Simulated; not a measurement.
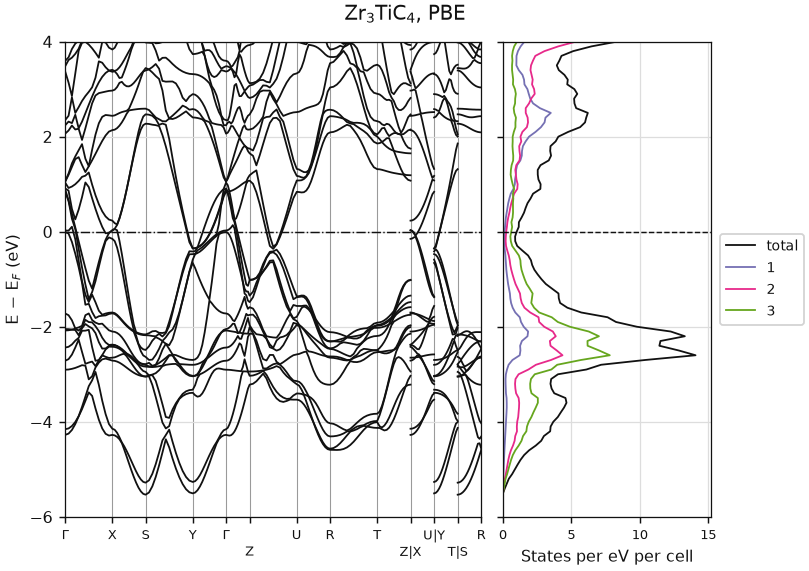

Band structure and density of states. Energies are counted from the Fermi level. The partial curves are projected on Löwdin-orthogonalised atomic shells.

Calculation on Zr3TiC4, space group Pmmm, 8 atoms in the cell.

Method: DFT PBE, scalar-relativistic, plane waves, PAW, no spin polarisation, 12×8×6 k mesh, 420 eV cutoff, Gaussian smearing of 0.1 eV.

> The numbered curves are projections. Which is which? The candidates: C 2p, Ti 3d, Zr 4d.

1 is Ti 3d; 2 is Zr 4d; 3 is C 2p.

> Does this material conduct, going by its bands?

A metal: bands cross the Fermi level along this path.

The structure is an invented one, so it need not be a known or stable phase.

Timing: the PBE single point behind this (8 atoms in its input) needed 6.2 min (wall time) on one thread of Intel Xeon at 2.5 GHz (Skylake/Cascade Lake), with a peak memory of 1 GiB. The host was shared, and the program was a development build.
